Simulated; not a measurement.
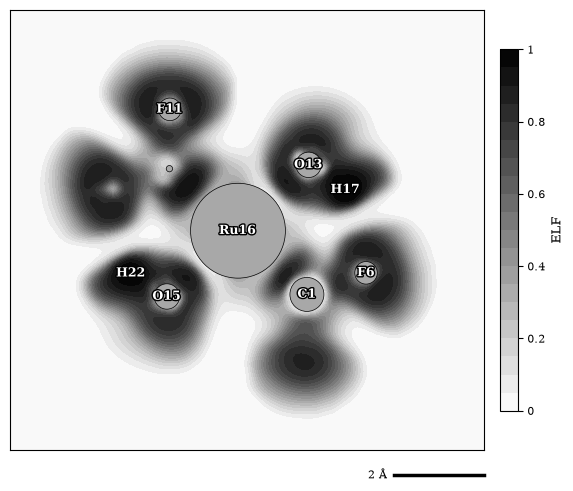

C4H6F8O3Ru (SMILES [OH2]->[Ru]12(<-[OH2])(<-[OH2])(<-[C](F)(F)=[C]->1(F)F)<-[C](F)(F)=[C]->2(F)F). Electron localisation function on the plane of atoms C1, Ru16 and O13. Grey discs cover the atomic cores.

Geometry: PBE-D3(BJ)/def2-SVP; core potentials replace the inner electrons of Ru.

All numbers below come from isolated molecule in a Gaussian basis; Kohn-Sham density functional theory, functional PBE0.

Input

```
crystal:
  periodic: [false, false, false]
  atoms:
    - {symbol: C, position_ang: [-1.089105, -0.815836, -0.665017]}
    - {symbol: C, position_ang: [-0.747294, -0.002757, 0.489669]}
    - {symbol: C, position_ang: [1.701519, 1.318193, 0.423797]}
    - {symbol: C, position_ang: [2.746060, 0.737106, -0.405748]}
    - {symbol: F, position_ang: [-1.464434, -2.115573, -0.496729]}
    - {symbol: F, position_ang: [-1.978209, -0.215990, -1.569258]}
    - {symbol: F, position_ang: [-0.655710, -0.656944, 1.716233]}
    - {symbol: F, position_ang: [-1.364931, 1.193919, 0.699010]}
    - {symbol: F, position_ang: [1.774629, 1.207206, 1.782360]}
    - {symbol: F, position_ang: [1.292297, 2.610510, 0.123238]}
    - {symbol: F, position_ang: [3.410314, 1.503783, -1.320716]}
    - {symbol: F, position_ang: [3.705639, -0.009944, 0.306656]}
    - {symbol: O, position_ang: [0.184287, 1.353880, -2.051576]}
    - {symbol: O, position_ang: [1.531153, -1.365744, -2.518586]}
    - {symbol: O, position_ang: [1.606622, -1.703695, 0.598913]}
    - {symbol: Ru, position_ang: [0.877113, -0.136458, -0.680610]}
    - {symbol: H, position_ang: [-0.775339, 1.142726, -2.143409]}
    - {symbol: H, position_ang: [0.231205, 2.192133, -1.539148]}
    - {symbol: H, position_ang: [2.389686, -0.979144, -2.778149]}
    - {symbol: H, position_ang: [1.749171, -2.265268, -2.205155]}
    - {symbol: H, position_ang: [1.001399, -1.653067, 1.374771]}
    - {symbol: H, position_ang: [2.472220, -1.345135, 0.908487]}
basis:
  gaussian:
    orbitals: def2-SVP
hamiltonian:
  xc: pbe0
total_charge: 0
output:
  forces: true
  orbitals: {seedname: orbitals}
magnetization:
  spin_polarized: false
```

Command:

```sh
dft run input.yaml --threads 8 --pin off --max-ram 13920MiB --events-out events.jsonl --progress --plain --runs-dir runs
```

> Read the bonding off the picture.

- The plane passes through C, F, O, Ru and H nuclei.
- Ru–O (2.14 Å): the ELF peaks at about 0.90 in the valence shell of O, 0.6 Å from its nucleus, and is about 0.10 at the midpoint.
- O–H (0.99 Å): the ELF climbs to about 1 towards the hydrogen, as it does in any bond to H; an ordinary covalent bond to hydrogen.
- C–F (1.40 Å): the ELF peaks at about 0.85 between the atoms (a polar covalent bond).
- C–Ru (2.08 Å): the ELF peaks at about 0.90 in the valence shell of C, 0.7 Å from its nucleus, and is about 0.25 at the midpoint.
- The ELF also peaks beside F5, F6, F12 and F11, away from the bonds: lone-pair regions.

The run behind this (22 atoms in its input) took 14 s (wall time) on 8 threads of Arm Neoverse N1. The host was shared with other jobs. The program was a development build.
